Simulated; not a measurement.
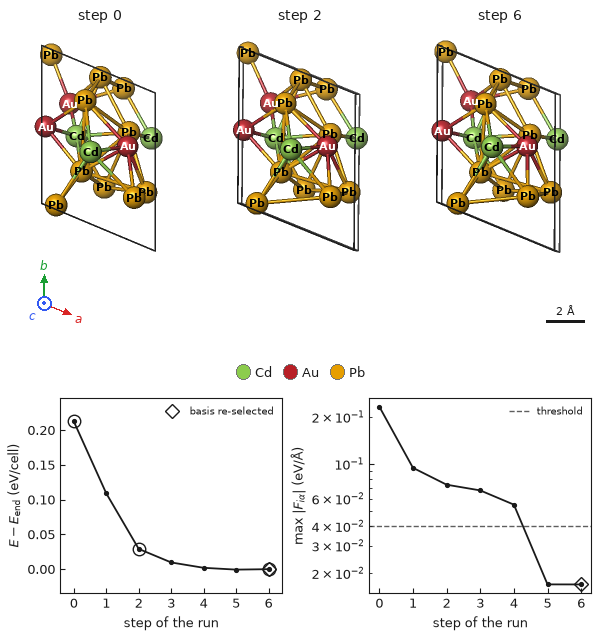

Frames of a relaxation of crystalline Cd3Pb10Au3 (a generated structure, set up in P1) (coarse preliminary run), marked on the history of the run. Style: ball-and-stick. Shown: the cell of the calculation, along the c axis.

Case: elements placed on the fcc lattice at random, relaxed further on a centred mesh.

The calculation used DFT PBE, scalar-relativistic, plane waves, PAW. (plane-wave cutoff 420 eV; k-point mesh 4 × 3 × 3; occupations gaussian; smearing width 0.1 eV; no spin polarisation; cell and atoms relaxed; force threshold 0.04 eV/Å; at most 25 steps)

Describe the path.

The atom that moves furthest relative to the cell is a Pb atom (0.42 Å roughly along [−2 0 −1]). By element the largest moves are Pb 0.42 Å, Cd 0.35 Å, Au 0.25 Å. Cell: a 6.887 → 7.153 Å (+3.9 %), b 9.125 → 9.018 Å (−1.2 %), c 9.150 → 8.895 Å (−2.8 %), α 114.0° → 112.7°, β 109.9° → 112.0°, γ 101.2° → 101.0°. Volume −0.8 %. Among the contacts that change: Pb–Pb 3.735 → 4.359 Å, Pb–Pb 4.138 → 3.705 Å, Pb–Pb 3.779 → 4.117 Å, Pb–Pb 3.957 → 3.655 Å. Among the angles between lasting bonds that change: Au–Pb–Pb 99.8° → 83.9°, Pb–Pb–Pb 76.4° → 92.0°, Au–Pb–Pb 153.1° → 167.6°. The space group stays P1 (No. 1). The energy falls by 0.213 eV per cell of the calculation in 5 accepted moves (6 points after the start). The largest force component goes from 0.23 to 0.017 eV/Å. Pressure: 0.29 GPa at the start and 0.00 GPa at the end. The SCF was repeated once at an unchanged geometry on a basis and grid sized afresh for the cell, which shifted the energy by 0.6 meV per cell of the calculation at most. Energy changes below include the shifts from bases selected anew. From step 0 to 2: a Pb atom moves most (0.32 Å), volume −1.1 %, energy −0.183 eV per cell of the calculation. From step 2 to 6: a Cd atom moves most (0.15 Å), volume +0.3 %, energy −29.2 meV per cell of the calculation.

| step | E − E(0), meV/atom | largest force component, eV/Å | pressure, GPa | volume, Å³/atom | note |
| --- | --- | --- | --- | --- | --- |
| 0 | 0.00 | 0.2331 | 0.29 | 28.470 |  |
| 1 | -6.47 | 0.0946 | -0.15 | 28.573 |  |
| 2 | -11.46 | 0.0737 | 0.28 | 28.154 |  |
| 3 | -12.68 | 0.0678 | 0.00 | 28.255 |  |
| 4 | -13.16 | 0.0550 | 0.01 | 28.241 |  |
| 5 | -13.33 | 0.0170 | 0.00 | 28.245 |  |
| 6 | -13.29 | 0.0169 | 0.00 | 28.245 | same geometry, new basis |

The PBE cell relaxation behind this (16 atoms in its input) took 3.3 min of wall time on 4 threads of Intel Xeon 6975P-C (Granite Rapids), with a peak memory of 2.3 GiB. Launch command: `dft run input.yaml --threads 4 --pin off --max-ram 9216MiB --backend cpu --events-out ev --progress --plain --runs-dir out`. The host was shared, and the program was a development build.
